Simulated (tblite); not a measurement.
# C2H4N2S2 (SMILES N/C=N/C(=S)S) at GFN1-xTB

What is the energy difference between two shapes of C2H4N2S2 at GFN1-xTB? The job is set up through a Python script.

The results are computed with tblite 0.8.0.

3 further runs of the same task are left out: 3 set aside as unsound or not needed.

## Step 1: The molecule

C2H4N2S2: 10 atoms, total charge 0, spin state singlet. As SMILES, `N/C=N/C(=S)S`. Geometry: relaxed at PBE0-D4/def2-TZVP. This is one conformer, not always the lowest.

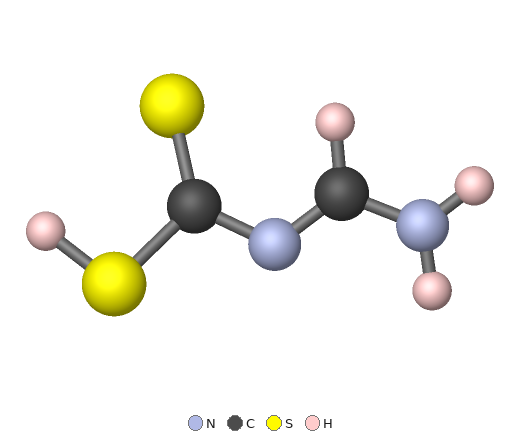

The structure, seen from a chosen angle (nitrogen light blue, carbon dark grey, sulfur yellow, hydrogen pink).

## Step 2: Energy and gradient at GFN1-xTB

Contents of script.py:

```python
"""GFN1-xTB energy and gradient"""
import json
import numpy as np
from tblite.interface import Calculator

symbols = ["N", "C", "N", "C", "S", "S", "H", "H", "H", "H"]
numbers = np.array([7, 6, 7, 6, 16, 16, 1, 1, 1, 1])
positions = np.array([  # bohr
    [-0.478668, -4.017180, -0.887226],
    [0.351867, -1.651621, -0.716584],
    [-0.830724, 0.018519, 0.597531],
    [0.045542, 2.453809, 0.526100],
    [1.910891, 3.764523, -1.589449],
    [-1.223598, 4.081242, 3.105954],
    [0.490951, -5.326760, -1.853443],
    [-2.088336, -4.510965, -0.002079],
    [2.089659, -1.204511, -1.742705],
    [-0.110549, 6.296001, 2.567571],
])

tb = Calculator("GFN1-xTB", numbers, positions, charge=0, uhf=0)
tb.set("verbosity", 0)
res = tb.singlepoint()

print(f"Total energy: {res.get('energy') * 27.211386:.8f} eV")
eps = np.atleast_2d(res.get("orbital-energies")) * 27.211386
occ = np.atleast_2d(res.get("orbital-occupations"))
filled = occ.sum(axis=0) if eps.shape[0] == 1 else occ[0]
homo = np.nonzero(filled > 0.5)[0].max()
print("  MO   occupation   energy/eV")
for i in range(max(0, homo - 4), min(eps.shape[1], homo + 5)):
    print(f"{i + 1:4d} {filled[i]:10.4f} {eps[0, i]:12.4f}")
mu = res.get("dipole") * 2.541746
print(f"|mu|: {np.linalg.norm(mu):.4f} D, components " + " ".join(f"{c:.4f}" for c in mu))
q = res.get("charges")
g = res.get("gradient")
print("atom     charge      dE/dx        dE/dy        dE/dz   (Eh/bohr)")
for i, s in enumerate(symbols):
    print(f"{s:<2}{i + 1:<3} {q[i]:9.4f} {g[i, 0]:12.7f} {g[i, 1]:12.7f} {g[i, 2]:12.7f}")
print(f"gradient norm {np.linalg.norm(g):.6f} Eh/bohr")
out = {k: np.asarray(res.get(k)).tolist() for k in ("energy", "gradient", "charges", "dipole", "orbital-energies", "orbital-occupations")}
out.update(symbols=symbols, positions=(positions * 0.529177210903).tolist())
json.dump(out, open("results.json", "w"))
```

The run is started by

```console
$ python script.py
```

The log of the run:

```text
Total energy: -547.69439629 eV
  MO   occupation   energy/eV
  13     2.0000     -13.0334
  14     2.0000     -11.3135
  15     2.0000     -11.2876
  16     2.0000     -10.5171
  17     2.0000      -9.9093
  18     0.0000      -7.9068
  19     0.0000      -5.8510
  20     0.0000      -4.6690
  21     0.0000      -4.0840
|mu|: 4.1472 D, components 0.2592 -4.0883 -0.6466
atom     charge      dE/dx        dE/dy        dE/dz   (Eh/bohr)
N 1     -0.3866    0.0058998    0.0119035   -0.0009939
C 2      0.3104   -0.0060607   -0.0105925    0.0017535
N 3     -0.4108    0.0027140    0.0041795    0.0026485
C 4      0.2895   -0.0033320   -0.0084196   -0.0008709
S 5     -0.2851    0.0059139    0.0062088   -0.0054831
S 6     -0.1360   -0.0049114   -0.0081275    0.0031249
H 7      0.2292    0.0007197   -0.0004706   -0.0007329
H 8      0.2399   -0.0018160   -0.0010429    0.0007644
H 9      0.0204   -0.0027025    0.0003418    0.0019374
H 10     0.1291    0.0035752    0.0060196   -0.0021479
gradient norm 0.026808 Eh/bohr
```

Wall time 0.12 s (1 thread of Arm Neoverse V2, shared host).

## Step 3: The distorted shape: energy and one-electron properties at GFN1-xTB

Contents of xtb_job.py:

```python
import json
import numpy as np
from tblite.interface import Calculator
from tblite.interface import symbols_to_numbers

geometry = """
N     -0.261372    -1.977447    -0.336799
C      0.192761    -0.917428    -0.309007
N     -0.524083    -0.177013     0.214300
C      0.053127     1.121417     0.313371
S      1.018569     1.843391    -0.832671
S     -0.695008     2.266232     1.732474
H      0.410412    -2.969193    -0.967614
H     -1.043825    -2.554699    -0.170159
H      1.019104    -0.709541    -0.832525
H      0.049152     3.356256     1.214280
"""
lines = [l.split() for l in geometry.strip().splitlines()]
symbols = [l[0] for l in lines]
numbers = np.array(symbols_to_numbers(symbols))
positions = np.array([l[1:4] for l in lines], float) / 0.52917721

calc = Calculator("GFN1-xTB", numbers, positions, charge=0, uhf=0)
calc.set("verbosity", 0)
calc.add("bond-orders")
calc.add("molecular-multipoles")
wfn = calc.singlepoint()

thr = 0.2
print(f"E(total): {wfn.get('energy') * 627.5095:.8f} kcal/mol")
eps = np.atleast_2d(wfn.get("orbital-energies")) * 27.211386
occ = np.atleast_2d(wfn.get("orbital-occupations"))
filled = occ.sum(axis=0) if eps.shape[0] == 1 else occ[0]
homo = np.nonzero(filled > 0.5)[0].max()
print(f"HOMO {eps[0, homo]:.4f} eV")
if homo + 1 < eps.shape[1]:
    print(f"LUMO {eps[0, homo + 1]:.4f} eV, gap {eps[0, homo + 1] - eps[0, homo]:.4f} eV")
mu = wfn.get("dipole") * 2.541746
print(f"|mu|: {np.linalg.norm(mu):.4f} D, components " + " ".join(f"{c:.4f}" for c in mu))
q = wfn.get("charges")
print("atom     charge    atomic energy/Eh")
for i, (s, e) in enumerate(zip(symbols, wfn.get("energies"))):
    print(f"{s:<2}{i + 1:<3} {q[i]:9.4f} {e:14.6f}")
bo = wfn.get("bond-orders")
bo = bo[..., 0] if bo.ndim == 3 else bo
print("Wiberg-Mayer bond orders above {}:".format(thr))
for i in range(len(symbols)):
    for k in range(i):
        if bo[i, k] > thr:
            print(f"  {symbols[k]}{k + 1}-{symbols[i]}{i + 1}  {bo[i, k]:.3f}")
print("traceless quadrupole (xx xy yy xz yz zz, e bohr^2):", np.round(wfn.get("quadrupole"), 4))
out = {k: np.asarray(wfn.get(k)).tolist() for k in ("energy", "gradient", "charges", "dipole", "orbital-energies", "orbital-occupations", "bond-orders", "energies", "quadrupole")}
out.update(symbols=symbols, positions=(positions * 0.529177210903).tolist())
json.dump(out, open("results.json", "w"))
```

The run is started by

```console
$ python xtb_job.py
```

The log of the run:

```text
E(total): -12510.88309828 kcal/mol
HOMO -10.0773 eV
LUMO -7.7658 eV, gap 2.3115 eV
|mu|: 5.1428 D, components 0.7150 -4.9413 -1.2331
atom     charge    atomic energy/Eh
N 1     -0.2925      -3.221357
C 2      0.3712      -2.047345
N 3     -0.4274      -3.243542
C 4      0.2514      -1.998087
S 5     -0.2521      -3.770347
S 6     -0.1604      -3.782163
H 7      0.1329      -0.447236
H 8      0.2496      -0.454092
H 9      0.0186      -0.504043
H 10     0.1087      -0.469149
Wiberg-Mayer bond orders above 0.2:
  N1-C2  1.343
  C2-N3  1.541
  N3-C4  1.130
  C4-S5  1.718
  C4-S6  0.992
  N1-H7  0.909
  N1-H8  0.902
  C2-H9  0.933
  S6-H10  0.984
traceless quadrupole (xx xy yy xz yz zz, e bohr^2): [-4.6375  1.4225  9.7379  3.5449  9.2178 -5.1004]
```

Run time: 0.12 s. Hardware: 1 thread of Arm Neoverse V2, shared host.

Atomic charges (e):

```
atom  Mulliken
  N1    -0.292
  C2    +0.371
  N3    -0.427
  C4    +0.251
  S5    -0.252
  S6    -0.160
  H7    +0.133
  H8    +0.250
  H9    +0.019
 H10    +0.109
```

## Step 4: What came out

At GFN1-xTB:

| quantity | value |
| --- | --- |
| first shape: total energy | -20.12740 Eh |
| first shape: dipole moment | 4.15 D |
| first shape: HOMO energy | -9.91 eV |
| first shape: LUMO energy | -7.91 eV |
| first shape: HOMO–LUMO gap | 2.00 eV |
| first shape: largest force on an atom | 0.685 eV/Å |
| distorted shape: total energy | -19.93736 Eh |
| distorted shape: dipole moment | 5.14 D |
| distorted shape: HOMO energy | -10.08 eV |
| distorted shape: LUMO energy | -7.77 eV |
| distorted shape: HOMO–LUMO gap | 2.31 eV |
| distorted shape: largest force on an atom | 22.915 eV/Å |
| energy change with the atoms displaced | 5.171 eV |

What this shows: With the atoms displaced the energy rises by 5.17 eV (119 kcal/mol). The first shape isn't relaxed at this level, so the change isn't measured from a minimum. The largest force (first shape) is 0.69 eV/Å: the shape isn't a stationary point for this species at this level.
